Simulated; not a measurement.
# Dielectric response of MgF2 (110) films, part 3 of 6

Aim: the electronic and static ε of rutile MgF2 (110) from films of several thicknesses in a field.

Plane-wave DFT, PBE, built-in PAW (the session's first sound run).

So far, equivalent conductor thickness p/(ε₀AE) (Å): step 6 (response with the atoms held, 12 atoms, units 2) 3.65.

### 9. Response with the atoms relaxed, 12 atoms, units 2

This step: plane-wave DFT, PBE, built-in PAW; response to a field along the normal, atoms relaxed.

The two relaxed runs give the static response.

Numbers from this step:

- equivalent conductor thickness p/(ε₀AE): 5.820 Å

Local field over the applied field, running mean. From the potentials at -0.05 and 0.05 V/Å; running mean over 3.27 Å, taken twice. The local field over applied field by z:

```csv
z (Å),local field over applied field
4,0.997
5,0.995
6,0.973
7,0.880
8,0.683
9,0.451
10,0.266
11,0.191
12,0.180
13,0.191
14,0.287
15,0.487
16,0.720
17,0.901
18,0.977
19,0.996
```

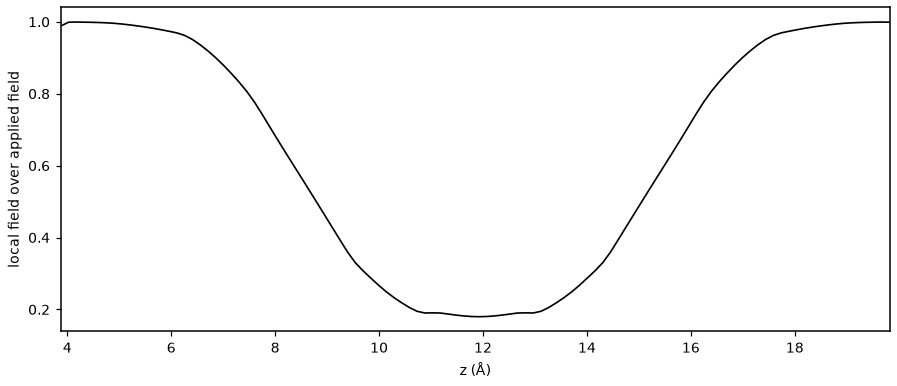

Local field over applied field, plotted against z.

The induced dipole is that of a conductor 5.82 Å thick.

### 10. Relaxing the film, 18 atoms, units 3

This step: plane-wave DFT, PBE, built-in PAW.

System of this step: MgF2 (110), 3 units. The cell holds 18 atoms: 12 F and 6 Mg. Cell: a = 3.052 Å, b = 6.541 Å, c = 27.118 Å, α = 90.0°, β = 90.0°, γ = 90.0°. It derives from MgF2 (rutile MgF2). Vacuum lies along c.

The next thickness, treated alike, so that differences show the interior and the faces cancel.

The input, input.yaml:

```yaml
crystal:
  lattice:
    - [3.052, 0.0, 0.0]
    - [0.0, 6.54073773, 0.0]
    - [0.0, 0.0, 27.11778839]
  atoms:
    - { symbol: F, position: [0.0, 0.5, 0.331885472] }
    - { symbol: Mg, position: [0.0, 0.0, 0.3794013429] }
    - { symbol: Mg, position: [0.5, 0.5, 0.3794013429] }
    - { symbol: F, position: [0.5, 0.803, 0.3794013429] }
    - { symbol: F, position: [0.5, 0.197, 0.3794013429] }
    - { symbol: F, position: [0.0, 0.5, 0.4269172138] }
    - { symbol: F, position: [0.0, 0.0, 0.4524841291] }
    - { symbol: Mg, position: [0.0, 0.5, 0.5] }
    - { symbol: Mg, position: [0.5, 0.0, 0.5] }
    - { symbol: F, position: [0.5, 0.303, 0.5] }
    - { symbol: F, position: [0.5, 0.697, 0.5] }
    - { symbol: F, position: [0.0, 0.0, 0.5475158709] }
    - { symbol: F, position: [0.0, 0.5, 0.5730827862] }
    - { symbol: Mg, position: [0.0, 0.0, 0.6205986571] }
    - { symbol: Mg, position: [0.5, 0.5, 0.6205986571] }
    - { symbol: F, position: [0.5, 0.803, 0.6205986571] }
    - { symbol: F, position: [0.5, 0.197, 0.6205986571] }
    - { symbol: F, position: [0.0, 0.5, 0.668114528] }
kpoints:
  mp_grid: { grid: [8, 4, 1] }
hamiltonian:
  xc: pbe
scf:
  occupations: { method: fixed }
  convergence: { dr2_threshold: 1.0e-09 }
efield:
  axis: 3
  dipole_correction: true
  ramp_position: 0.97
  ramp_width: 0.06
relax:
  f_tol: 0.003
  max_steps: 100
output:
  write_potential: true
  write_density: true
  volumetric_format: npy
```

The run is started by

```console
dft run input.yaml --threads 4 --pin off --max-ram 16384MiB --backend cpu --events-out ev --progress --plain --runs-dir out
```

Numbers of over 12 decimals in the logs are rounded to 6 here.

The log of the run:

```text
[...]
Crystal: 18 atoms, lattice volume = 541.334 Å³
Basis set: ecut = 420 eV, 10485 PW (Γ), exchange–correlation on 48×90×384 points (8 copies of the dense FFT grid, shifted against one another)
Bands: 90, of which v1, the nominal top of the filled ones, is band 72 counted from 1 (71 counted from 0)
Symmetry: 4 space group operations
k-points: 15 of 32
[...]
- { symbol: F, position: [-3.1014689547708707e-19, 0, 0.548145] }
    - { symbol: F, position: [-9.833237483150865e-19, 0.500000, 0.575076] }
    - { symbol: Mg, position: [3.59881502744442e-19, 0, 0.619869] }
    - { symbol: Mg, position: [0.5, 0.500000, 0.629024] }
    - { symbol: F, position: [0.5, 0.811974, 0.627837] }
    - { symbol: F, position: [0.5, 0.188026, 0.627837] }
    - { symbol: F, position: [-1.6382491393895172e-18, 0.500000, 0.671436] }
[key lines of the parts left out:]
SCF converged after 5 iterations
Free energy (F): -21271.760900 eV
Fermi energy:    -4.372925 eV
Dipole field:    D = 0.000000 V/Å  (p = 0.000000 e·Å, saw-weighted, corrected)
Work function:   Φ+ = 8.8010 eV   Φ− = 8.8010 eV
```

Run time: 91 s. Hardware: 4 threads of Arm Neoverse V1, shared host; peak memory 1.4 GiB; 6 min of CPU time.

The steps of the relaxation:

```csv
step,energy less that of the first step (eV),largest force component (eV/Å)
1,0.0000,1.3972
2,-0.2727,1.1838
3,-0.5030,0.2351
4,-0.5144,0.0314
5,-0.5147,0.0099
6,-0.5147,0.0008
```

Forces are held to the 4 operations that the run works with; a distortion that breaks them can't arise in this run.

The atoms that moved most (Å):

```csv
atom,dx,dy,dz,length
Mg3,0.000,0.000,-0.228,0.228
Mg15,0.000,0.000,0.228,0.228
F16,0.000,0.059,0.196,0.205
F17,0.000,-0.059,0.196,0.205
F4,0.000,0.059,-0.196,0.205
F5,0.000,-0.059,-0.196,0.205
F1,0.000,0.000,-0.090,0.090
F18,0.000,0.000,0.090,0.090
```

The relaxation took 6 steps and lowered the energy by 0.51 eV; the largest force on the free atoms ends at 8.4e-4 eV/Å.

The gap is 5.86 eV, with the valence edge 8.80 eV and the conduction edge 2.94 eV under the upper vacuum level.

### 11. The relaxed film, single point, 18 atoms, units 3

The next thickness, treated alike, so that differences show the interior and the faces cancel.

The input, input.yaml:

```yaml
crystal:
  lattice:
    - [3.052, 0.0, 0.0]
    - [0.0, 6.54073773, 0.0]
    - [0.0, 0.0, 27.11778839]
  atoms:
    - { symbol: F, position: [0.0, 0.5, 0.3285640044] }
    - { symbol: Mg, position: [0.0, 0.0, 0.3801309852] }
    - { symbol: Mg, position: [0.5, 0.5, 0.3709760843] }
    - { symbol: F, position: [0.5, 0.8119742058, 0.3721630629] }
    - { symbol: F, position: [0.5, 0.1880257942, 0.3721630629] }
    - { symbol: F, position: [0.0, 0.5, 0.424923574] }
    - { symbol: F, position: [0.0, 0.0, 0.4518553228] }
    - { symbol: Mg, position: [0.0, 0.5, 0.4999999997] }
    - { symbol: Mg, position: [0.5, 0.0, 0.5000000003] }
    - { symbol: F, position: [0.5, 0.3005869463, 0.4999999994] }
    - { symbol: F, position: [0.5, 0.6994130537, 0.4999999994] }
    - { symbol: F, position: [0.0, 0.0, 0.548144678] }
    - { symbol: F, position: [0.0, 0.5, 0.5750764254] }
    - { symbol: Mg, position: [0.0, 0.0, 0.6198690156] }
    - { symbol: Mg, position: [0.5, 0.5, 0.6290239156] }
    - { symbol: F, position: [0.5, 0.8119742058, 0.6278369375] }
    - { symbol: F, position: [0.5, 0.1880257942, 0.6278369375] }
    - { symbol: F, position: [0.0, 0.5, 0.6714359953] }
kpoints:
  mp_grid: { grid: [8, 4, 1] }
hamiltonian:
  xc: pbe
scf:
  occupations: { method: fixed }
  convergence: { dr2_threshold: 1.0e-09 }
efield:
  axis: 3
  dipole_correction: true
  ramp_position: 0.97
  ramp_width: 0.06
output:
  eigenvalues: true
  write_potential: true
  write_density: true
  volumetric_format: npy
  elf: true
```

The log of the run:

```text
[...]
Crystal: 18 atoms, lattice volume = 541.334 Å³
Basis set: ecut = 420 eV, 10485 PW (Γ)
Bands: 90, of which v1, the nominal top of the filled ones, is band 72 counted from 1 (71 counted from 0)
Symmetry: 4 space group operations
k-points: 15 of 32
[...]
k-point 1: bands = [... 68 lower, -4.7135, -4.6651, -4.4586, -4.4545, 1.8112, 2.1613, 3.2109, 4.3022, ... 14 higher]
  k-point 2: bands = [... 68 lower, -4.6962, -4.6563, -4.5067, -4.5020, 2.3357, 2.5041, 3.2938, 3.6740, ... 14 higher]
  k-point 14: bands = [... 68 lower, -4.5617, -4.5570, -4.3915, -4.3912, 5.3636, 5.3716, 6.5630, 6.7261, ... 14 higher]
[key lines of the parts left out:]
SCF converged after 9 iterations
Free energy (F): -21271.761069 eV
Fermi energy:    -4.372887 eV
Dipole field:    D = 0.000000 V/Å  (p = 0.000000 e·Å, saw-weighted, corrected)
Work function:   Φ+ = 8.8009 eV   Φ− = 8.8009 eV
```

Run time: 26 s. Hardware: 4 threads; peak memory 1.6 GiB; 1.7 min of CPU time.

The gap is 5.86 eV, with the valence edge 8.80 eV and the conduction edge 2.94 eV under the upper vacuum level.

### 12. Atoms held, 18 atoms, units 3, field 0.05 V/Å

input.yaml: that of step 11 with these lines changed.

```diff
@@ -30,3 +30,3 @@
   occupations: { method: fixed }
-  convergence: { dr2_threshold: 1.0e-09 }
+  convergence: { dr2_threshold: 1.0e-10 }
 efield:
@@ -36,4 +36,4 @@
   ramp_width: 0.06
+  amplitude: 0.05
 output:
-  eigenvalues: true
   write_potential: true
@@ -41,2 +41 @@
   volumetric_format: npy
-  elf: true
```

The log of the run:

```text
[...]
Crystal: 18 atoms, lattice volume = 541.334 Å³
Basis set: ecut = 420 eV, 10485 PW (Γ)
Bands: 90, of which v1, the nominal top of the filled ones, is band 72 counted from 1 (71 counted from 0)
Symmetry: 4 space group operations
k-points: 15 of 32
[...]
k-point 0: bands = [... 68 lower, -4.6687, -4.5896, -4.5231, -4.2992, 1.4700, 1.9363, 3.0394, 4.0741, ... 14 higher]
  k-point 1: bands = [... 68 lower, -4.6678, -4.5799, -4.5679, -4.3445, 1.7880, 2.1793, 3.2094, 4.2144, ... 14 higher]
  k-point 2: bands = [... 68 lower, -4.6670, -4.6163, -4.5666, -4.3923, 2.2857, 2.5508, 3.2857, 3.6713, ... 14 higher]
  k-point 14: bands = [... 68 lower, -4.6701, -4.5062, -4.4484, -4.2766, 5.2499, 5.4847, 6.5208, 6.7635, ... 14 higher]
[key lines of the parts left out:]
SCF converged after 12 iterations
Free energy (F): -21271.761799 eV
Fermi energy:    -4.258380 eV
Dipole field:    D = 0.009762 V/Å  (p = 0.029205 e·Å, saw-weighted, corrected)
```

Elapsed: 28 s, on 4 threads; peak memory 1.6 GiB.

The dipole is 0.0292 e·Å, and the gap on the mesh 5.728 eV.

### 13. Single point, 18 atoms, units 3, field -0.05 V/Å

input.yaml: that of step 12 with these lines changed.

```diff
@@ -36,3 +36,3 @@
   ramp_width: 0.06
-  amplitude: 0.05
+  amplitude: -0.05
 output:
```

The log of the run:

```text
[...]
Crystal: 18 atoms, lattice volume = 541.334 Å³
Basis set: ecut = 420 eV, 10485 PW (Γ)
Bands: 90, of which v1, the nominal top of the filled ones, is band 72 counted from 1 (71 counted from 0)
Symmetry: 4 space group operations
k-points: 15 of 32
[...]
k-point 0: bands = [... 68 lower, -4.6687, -4.5896, -4.5231, -4.2992, 1.4700, 1.9363, 3.0394, 4.0741, ... 14 higher]
  k-point 1: bands = [... 68 lower, -4.6678, -4.5799, -4.5679, -4.3445, 1.7880, 2.1793, 3.2094, 4.2144, ... 14 higher]
  k-point 2: bands = [... 68 lower, -4.6670, -4.6163, -4.5666, -4.3923, 2.2857, 2.5508, 3.2857, 3.6713, ... 14 higher]
  k-point 14: bands = [... 68 lower, -4.6701, -4.5062, -4.4484, -4.2766, 5.2499, 5.4847, 6.5208, 6.7635, ... 14 higher]
[key lines of the parts left out:]
SCF converged after 12 iterations
Free energy (F): -21271.761799 eV
Fermi energy:    -4.258380 eV
Dipole field:    D = -0.009762 V/Å  (p = -0.029205 e·Å, saw-weighted, corrected)
```

The job ended after 28 s (4 threads; peak memory 1.6 GiB; 1.9 min of CPU time).

The dipole is -0.0292 e·Å, and the gap on the mesh 5.728 eV.

### 14. Response with the atoms held, 18 atoms, units 3

This step: plane-wave DFT, PBE, built-in PAW; response to a field along the normal, atoms held.

Local field over the applied field, running mean. From the potentials at -0.05 and 0.05 V/Å; running mean over 3.27 Å, taken twice. Local field over applied field against z:

```csv
z (Å),local field over applied field
4,0.989
6,0.972
8,0.790
10,0.556
12,0.497
14,0.499
16,0.506
18,0.643
20,0.894
22,0.995
```

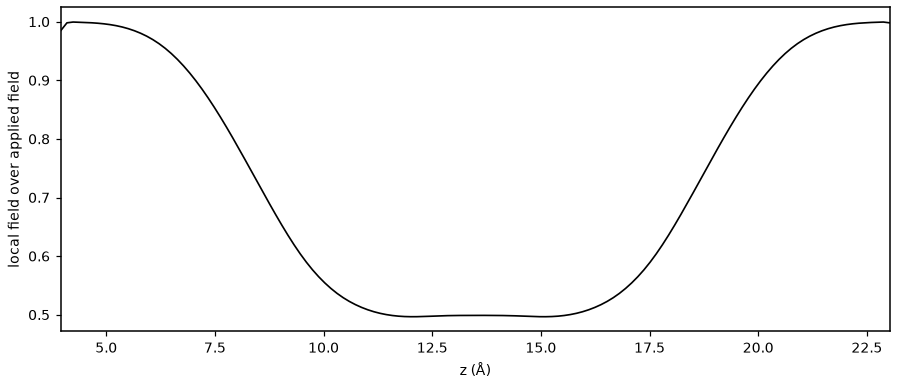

Local field over applied field, plotted against z.

The induced dipole is that of a conductor 5.29 Å thick.

### 15. Relaxation, 24 atoms, units 4

This step: plane-wave DFT, PBE, built-in PAW.

System of this step: MgF2 (110), 4 units. The cell holds 24 atoms: 16 F and 8 Mg. Its edges and angles: a = 3.052 Å, b = 6.541 Å, c = 30.388 Å, α = 90.0°, β = 90.0°, γ = 90.0°. It derives from MgF2 (rutile MgF2). Vacuum lies along c.

The next thickness, treated alike, so that differences show the interior and the faces cancel.

The input, input.yaml:

```yaml
crystal:
  lattice:
    - [3.052, 0.0, 0.0]
    - [0.0, 6.54073773, 0.0]
    - [0.0, 0.0, 30.388157253]
  atoms:
    - { symbol: F, position: [0.0, 0.5, 0.296168008] }
    - { symbol: Mg, position: [0.0, 0.0, 0.3385702281] }
    - { symbol: Mg, position: [0.5, 0.5, 0.3385702281] }
    - { symbol: F, position: [0.5, 0.803, 0.3385702281] }
    - { symbol: F, position: [0.5, 0.197, 0.3385702281] }
    - { symbol: F, position: [0.0, 0.5, 0.3809724482] }
    - { symbol: F, position: [0.0, 0.0, 0.4037878559] }
    - { symbol: Mg, position: [0.0, 0.5, 0.446190076] }
    - { symbol: Mg, position: [0.5, 0.0, 0.446190076] }
    - { symbol: F, position: [0.5, 0.303, 0.446190076] }
    - { symbol: F, position: [0.5, 0.697, 0.446190076] }
    - { symbol: F, position: [0.0, 0.0, 0.4885922961] }
    - { symbol: F, position: [0.0, 0.5, 0.5114077039] }
    - { symbol: Mg, position: [0.0, 0.0, 0.553809924] }
    - { symbol: Mg, position: [0.5, 0.5, 0.553809924] }
    - { symbol: F, position: [0.5, 0.803, 0.553809924] }
    - { symbol: F, position: [0.5, 0.197, 0.553809924] }
    - { symbol: F, position: [0.0, 0.5, 0.5962121441] }
    - { symbol: F, position: [0.0, 0.0, 0.6190275518] }
    - { symbol: Mg, position: [0.0, 0.5, 0.6614297719] }
    - { symbol: Mg, position: [0.5, 0.0, 0.6614297719] }
    - { symbol: F, position: [0.5, 0.303, 0.6614297719] }
    - { symbol: F, position: [0.5, 0.697, 0.6614297719] }
    - { symbol: F, position: [0.0, 0.0, 0.703831992] }
kpoints:
  mp_grid: { grid: [8, 4, 1] }
hamiltonian:
  xc: pbe
scf:
  occupations: { method: fixed }
  convergence: { dr2_threshold: 1.0e-09 }
efield:
  axis: 3
  dipole_correction: true
  ramp_position: 0.97
  ramp_width: 0.06
relax:
  f_tol: 0.003
  max_steps: 100
output:
  write_potential: true
  write_density: true
  volumetric_format: npy
```

The log of the run:

```text
[...]
Crystal: 24 atoms, lattice volume = 606.618 Å³
Basis set: ecut = 420 eV, 11755 PW (Γ), exchange–correlation on 48×90×432 points (8 copies of the dense FFT grid, shifted against one another)
Bands: 120, of which v1, the nominal top of the filled ones, is band 96 counted from 1 (95 counted from 0)
Symmetry: 4 space group operations
k-points: 15 of 32
[...]
- { symbol: F, position: [8.606254661646231e-18, 0, 0.624218] }
    - { symbol: Mg, position: [-2.9562726604034934e-18, 0.5, 0.659647] }
    - { symbol: Mg, position: [0.500000, 0, 0.672464] }
    - { symbol: F, position: [0.500000, 0.311761, 0.668235] }
    - { symbol: F, position: [0.500000, 0.688239, 0.668235] }
    - { symbol: F, position: [1.0328586055240374e-17, 0, 0.710061] }
[key lines of the parts left out:]
SCF converged after 5 iterations
Free energy (F): -28362.925394 eV
Fermi energy:    -3.641641 eV
Dipole field:    D = -0.000000 V/Å  (p = -0.000000 e·Å, saw-weighted, corrected)
Work function:   Φ+ = 8.9742 eV   Φ− = 8.9742 eV
```

Run time: 3.3 min. Hardware: 4 threads; peak memory 1.9 GiB; 13 min of CPU time.

Relaxation path:

```csv
step,energy less that of the first step (eV),largest force component (eV/Å)
1,0.0000,1.4017
2,-0.3104,1.2392
3,-0.5874,0.2233
4,-0.6063,0.0800
5,-0.6054,0.1096
6,-0.6086,0.0173
7,-0.6087,0.0060
8,-0.6087,0.0007
```

Relaxation step 5 was tried and not accepted.

The run keeps the 4 symmetry operations that it works with, so distortions that break them were not tested.

The atoms that moved most (Å):

```csv
atom,dx,dy,dz,length
Mg3,0.000,0.000,-0.335,0.335
Mg21,0.000,0.000,0.335,0.335
F23,0.000,-0.057,0.207,0.215
F22,0.000,0.057,0.207,0.215
F4,0.000,0.057,-0.207,0.215
F5,0.000,-0.057,-0.207,0.215
F1,0.000,0.000,-0.189,0.189
F24,0.000,0.000,0.189,0.189
```

The relaxation took 8 steps and lowered the energy by 0.61 eV; the largest force on the free atoms ends at 7.2e-4 eV/Å.

The gap is 5.96 eV, with the valence edge 8.97 eV and the conduction edge 3.01 eV under the upper vacuum level.

### 16. The relaxed film, single point, 24 atoms, units 4

The next thickness, treated alike, so that differences show the interior and the faces cancel.

The input, input.yaml:

```yaml
crystal:
  lattice:
    - [3.052, 0.0, 0.0]
    - [0.0, 6.54073773, 0.0]
    - [0.0, 0.0, 30.388157253]
  atoms:
    - { symbol: F, position: [0.0, 0.5, 0.2899389905] }
    - { symbol: Mg, position: [0.0, 0.0, 0.3403531116] }
    - { symbol: Mg, position: [0.5, 0.5, 0.3275359768] }
    - { symbol: F, position: [0.5, 0.8117612014, 0.3317650494] }
    - { symbol: F, position: [0.5, 0.1882387986, 0.3317650494] }
    - { symbol: F, position: [0.0, 0.5, 0.3757821437] }
    - { symbol: F, position: [0.0, 0.0, 0.4043520886] }
    - { symbol: Mg, position: [0.0, 0.5, 0.4412131926] }
    - { symbol: Mg, position: [0.5, 0.0, 0.4486904309] }
    - { symbol: F, position: [0.5, 0.3019562212, 0.4442071177] }
    - { symbol: F, position: [0.5, 0.6980437788, 0.4442071177] }
    - { symbol: F, position: [0.0, 0.0, 0.4909557139] }
    - { symbol: F, position: [0.0, 0.5, 0.5090442864] }
    - { symbol: Mg, position: [0.0, 0.0, 0.5587868068] }
    - { symbol: Mg, position: [0.5, 0.5, 0.5513095687] }
    - { symbol: F, position: [0.5, 0.8019562214, 0.555792883] }
    - { symbol: F, position: [0.5, 0.1980437786, 0.555792883] }
    - { symbol: F, position: [0.0, 0.5, 0.5956479116] }
    - { symbol: F, position: [0.0, 0.0, 0.6242178567] }
    - { symbol: Mg, position: [0.0, 0.5, 0.6596468876] }
    - { symbol: Mg, position: [0.5, 0.0, 0.6724640226] }
    - { symbol: F, position: [0.5, 0.311761202, 0.6682349506] }
    - { symbol: F, position: [0.5, 0.688238798, 0.6682349506] }
    - { symbol: F, position: [0.0, 0.0, 0.7100610095] }
kpoints:
  mp_grid: { grid: [8, 4, 1] }
hamiltonian:
  xc: pbe
scf:
  occupations: { method: fixed }
  convergence: { dr2_threshold: 1.0e-09 }
efield:
  axis: 3
  dipole_correction: true
  ramp_position: 0.97
  ramp_width: 0.06
output:
  eigenvalues: true
  write_potential: true
  write_density: true
  volumetric_format: npy
```

The log of the run:

```text
[...]
Crystal: 24 atoms, lattice volume = 606.618 Å³
Basis set: ecut = 420 eV, 11755 PW (Γ)
Bands: 120, of which v1, the nominal top of the filled ones, is band 96 counted from 1 (95 counted from 0)
Symmetry: 4 space group operations
k-points: 15 of 32
[...]
k-point 1: bands = [... 92 lower, -3.9618, -3.9556, -3.7334, -3.7330, 2.6601, 2.8780, 3.6264, 4.5084, ... 20 higher]
  k-point 2: bands = [... 92 lower, -3.9459, -3.9458, -3.7751, -3.7750, 3.2814, 3.2818, 4.0563, 4.0563, ... 20 higher]
  k-point 14: bands = [... 92 lower, -3.8223, -3.8222, -3.6578, -3.6577, 6.2945, 6.2952, 7.4499, 7.4500, ... 20 higher]
[key lines of the parts left out:]
SCF converged after 9 iterations
Free energy (F): -28362.925348 eV
Fermi energy:    -3.641481 eV
Dipole field:    D = -0.000001 V/Å  (p = -0.000004 e·Å, saw-weighted, corrected)
Work function:   Φ+ = 8.9742 eV   Φ− = 8.9742 eV
```

The job ended after 46 s (4 threads; peak memory 2.2 GiB; 3 min of CPU time).

The gap is 5.96 eV, with the valence edge 8.97 eV and the conduction edge 3.01 eV under the upper vacuum level.

### 17. Single point, 24 atoms, units 4, field 0.05 V/Å

input.yaml: that of step 16 with these lines changed.

```diff
@@ -36,3 +36,3 @@
   occupations: { method: fixed }
-  convergence: { dr2_threshold: 1.0e-09 }
+  convergence: { dr2_threshold: 1.0e-10 }
 efield:
@@ -42,4 +42,4 @@
   ramp_width: 0.06
+  amplitude: 0.05
 output:
-  eigenvalues: true
   write_potential: true
```

The log of the run:

```text
[...]
Crystal: 24 atoms, lattice volume = 606.618 Å³
Basis set: ecut = 420 eV, 11755 PW (Γ)
Bands: 120, of which v1, the nominal top of the filled ones, is band 96 counted from 1 (95 counted from 0)
Symmetry: 4 space group operations
k-points: 15 of 32
[...]
k-point 0: bands = [... 92 lower, -3.8995, -3.8487, -3.8182, -3.5378, 2.2789, 2.6278, 3.3982, 4.3395, ... 20 higher]
  k-point 1: bands = [... 92 lower, -3.8987, -3.8888, -3.8068, -3.5776, 2.6086, 2.9195, 3.6263, 4.5048, ... 20 higher]
  k-point 2: bands = [... 92 lower, -3.9306, -3.8979, -3.7937, -3.6194, 3.1434, 3.4145, 4.0179, 4.0772, ... 20 higher]
  k-point 14: bands = [... 92 lower, -3.9772, -3.8162, -3.6671, -3.4994, 6.1381, 6.4510, 7.3251, 7.5626, ... 20 higher]
[key lines of the parts left out:]
SCF converged after 12 iterations
Free energy (F): -28362.926311 eV
Fermi energy:    -3.483262 eV
Dipole field:    D = 0.011490 V/Å  (p = 0.038519 e·Å, saw-weighted, corrected)
```

It took 50 s on 4 threads; peak memory 2.2 GiB.

The dipole is 0.0385 e·Å, and the gap on the mesh 5.762 eV.

(Continued in part 4 of 6.)

[Logs are printed without paths, hosts, clocks, repeated set-up lines and the standing remarks that a program may print on its own settings, such as how far it seeks lower states.]

[Hosts, paths, dates, database ids (printed as entryN), source tags and the programs' standing remarks are cut or masked in the printed files.]

[Maps of the electrostatic potential energy from the program leave out the sawtooth potential of an applied field or a dipole correction, so their vacuum need not be flat; planar profiles and work functions include it.]
